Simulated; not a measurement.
# triplet BH2Cl at 6 levels

We compute a comparison of 6 runs (U-r2SCAN0/STO-3G, U-wB97X/STO-3G, UB3LYP/STO-3G, UHSE06/STO-3G, UPBE0/STO-3G, UCCSD/STO-3G) of triplet BH2Cl. 

The calculation is run with an electronic-structure code.

49 further runs of the same task are left out: 49 set aside as unsound or not needed.

## 1. The system as given

BH2Cl: 4 atoms, total charge 0, spin state triplet. As SMILES of the parent species, `[H]B([H])Cl`. Geometry: relaxed at GFN2-xTB. That shape belongs to the parent species and isn't relaxed for this state.

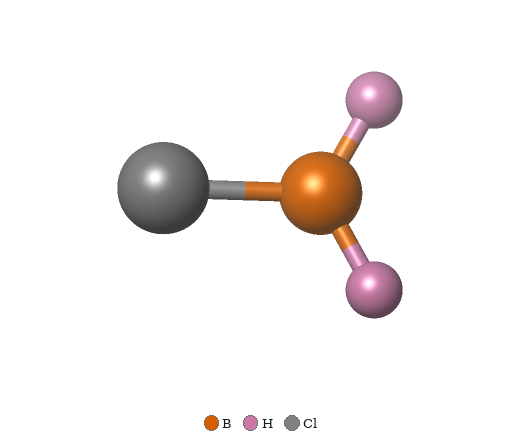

The structure, seen from a chosen angle (boron orange, hydrogen pink, chlorine grey).

## 2. The energy at U-r2SCAN0/STO-3G (run 1)

The input, in.yaml:

```yaml
basis:
  gaussian:
    orbitals: STO-3G
crystal:
  periodic: [false, false, false]
  atoms:
    - {symbol: B, position_ang: [0.069310, 0.114420, -0.000410]}
    - {symbol: H, position_ang: [1.240090, 0.070720, 0.015540]}
    - {symbol: H, position_ang: [-0.512130, 1.131590, -0.018950]}
    - {symbol: Cl, position_ang: [-0.797280, -1.316740, 0.003830]}
hamiltonian:
  xc: {name: r2SCAN0}
accuracy: high
magnetization:
  spin_polarized: true
  initial_magnetization: 2
```

On the command line:

```console
$ dft run in.yaml --threads 1 --pin off --max-ram 2610MiB --events-out events.jsonl --progress --plain --runs-dir runs
```

The log of the run:

```text
Warning: RAYON_NUM_THREADS=1 ignored (pool sized by the plan → 1); use --threads N
Functional definition: r2SCAN0
  name "r2SCAN0"
  parameter a = 0.25
  parameter k0 = 0.174
  parameter k1 = 0.065
  parameter a1 = 4.9479
  exchange = (1 - a)*r2scan_x(k0 = k0, k1 = k1, a1 = a1) + a*exact_x
  correlation = r2scan_c
265 factors; integrals over basis functions are off by at most 3.4e-8 eV
mean field evaluation 1: about -13080.7470 eV, gradient 4.3e0 eV
mean field evaluation 2: about -13080.8471 eV, gradient 2.9e0 eV
mean field evaluation 4: about -13080.9295 eV, gradient 8.5e-2 eV
mean field evaluation 8: about -13080.9219 eV, gradient 2.6e-3 eV
mean field evaluation 16: about -13080.9219 eV, gradient 8.0e-8 eV
mean field -13080.92189005 eV, -480.7150128921 hartree, gradient 2.8e-8 eV, S^2 2.002072; 0 other end points of the search recorded, 0 dependent functions left out
reference -13080.92189052 eV, -480.7150129094 hartree; 13, 11 occupied and 3, 5 virtual orbitals, 265 factors
Total energy: -13080.92189052 eV, -480.7150129094 hartree
```

Wall time 3.3 s (1 thread of Arm Neoverse V1, shared host); peak memory 0.19 GiB.

## 3. A single-point energy at U-wB97X/STO-3G (run 2)

The input, job.yaml:

```yaml
crystal:
  periodic: [false, false, false]
  atoms:
    - {symbol: B, position_ang: [0.069310, 0.114420, -0.000410]}
    - {symbol: H, position_ang: [1.240090, 0.070720, 0.015540]}
    - {symbol: H, position_ang: [-0.512130, 1.131590, -0.018950]}
    - {symbol: Cl, position_ang: [-0.797280, -1.316740, 0.003830]}
basis:
  gaussian: {orbitals: STO-3G}
magnetization: {spin_polarized: true, initial_magnetization: 2}
hamiltonian: {xc: {name: wB97X}}
accuracy: high
```

On the command line:

```console
$ dft run job.yaml --threads 1 --pin off --max-ram 2610MiB --events-out events.jsonl --progress --plain --runs-dir runs
```

The log of the run, shortened:

```text
Warning: RAYON_NUM_THREADS=1 ignored (pool sized by the plan → 1); use --threads N
Functional definition: wB97X
  name "wB97X"
[...]
      + exact_x_lr(omega)
[...]
      + integral(e_c_pw_opposite_spin*poly(b97_u_opposite, 1, cos1, cos2, cos3, cos4))
265 factors; integrals over basis functions are off by at most 3.4e-8 eV
118 factors; integrals over basis functions are off by at most 1.1e-9 eV
[...]
mean field -13081.04442584 eV, -480.7195159994 hartree, gradient 8.7e-8 eV, S^2 2.001247; 0 other end points of the search recorded, 0 dependent functions left out
reference -13081.04442465 eV, -480.7195159555 hartree; 13, 11 occupied and 3, 5 virtual orbitals, 265 factors
Total energy: -13081.04442465 eV, -480.7195159555 hartree
```

Run time: 6.3 s. Hardware: 1 thread of Arm Neoverse V1, shared host; peak memory 0.32 GiB.

Runs 3 to 5 aren't shown in full; the table further down has their settings and results.

## 4. The energy at UCCSD/STO-3G (run 6)

The input, job.yaml:

```yaml
basis:
  gaussian:
    orbitals: STO-3G
crystal:
  periodic: [false, false, false]
  atoms:
    - {symbol: B, position_ang: [0.069310, 0.114420, -0.000410]}
    - {symbol: H, position_ang: [1.240090, 0.070720, 0.015540]}
    - {symbol: H, position_ang: [-0.512130, 1.131590, -0.018950]}
    - {symbol: Cl, position_ang: [-0.797280, -1.316740, 0.003830]}
magnetization:
  spin_polarized: true
  initial_magnetization: 2
correlation:
  method: ccsd
  frozen_orbitals: {B: 1, Cl: 5, H: 0}
accuracy: high
scf:
  omitted_lower_state_checks: [cluster_reference, increment]
```

On the command line:

```console
$ dft run job.yaml --threads 1 --pin off --max-ram 2610MiB --events-out events.jsonl --progress --plain --runs-dir runs
```

The log of the run:

```text
Warning: RAYON_NUM_THREADS=1 ignored (pool sized by the plan → 1); use --threads N
[... 12 lines left out ...]
6 core orbitals not correlated: weight in the atoms' cores, before any rotation towards them, 1.000 or more for the frozen orbitals, at most 0.000 for the correlated occupied ones
[... 26 lines left out ...]
WARN: these amplitudes may be one of several solutions (largest doubles amplitude 0.08, level shift 1.83 eV)
Total energy: -13060.16982329 eV, -479.9523885048 hartree
Checks for a lower state left out: cluster_reference, increment
```

Wall time 0.18 s (1 thread of Arm Neoverse V1, shared host).

## 5. All runs side by side

```
run             level  frozen core orbitals  energy (Eh)   ⟨S²⟩  wall time
  1  U-r2SCAN0/STO-3G                     –  -480.715013  2.002      3.3 s
  2    U-wB97X/STO-3G                     –  -480.719516  2.001      6.3 s
  3     UB3LYP/STO-3G                     –  -480.726630  2.001      1.2 s
  4     UHSE06/STO-3G                     –  -480.545325  2.001      1.6 s
  5      UPBE0/STO-3G                     –  -480.554998  2.001      1.2 s
  6      UCCSD/STO-3G                     6  -479.952389  2.003     0.18 s
```

## 6. Summary of results

| quantity | value |
| --- | --- |
| run 6: total energy | -479.95239 Eh |
| run 6: correlation energy (6 core orbitals frozen) | -60.2 mEh |
| run 6: ⟨S²⟩ of the reference determinant | 2.003 |
| run 6: T1 diagnostic | 0.010 |

What this shows: Totals of different functionals can't be ranked against each other. In runs 1, 2, 3, 4, 5, 6 the basis is minimal, so the values are rough. All runs together took 14 s, the longest 6.3 s.
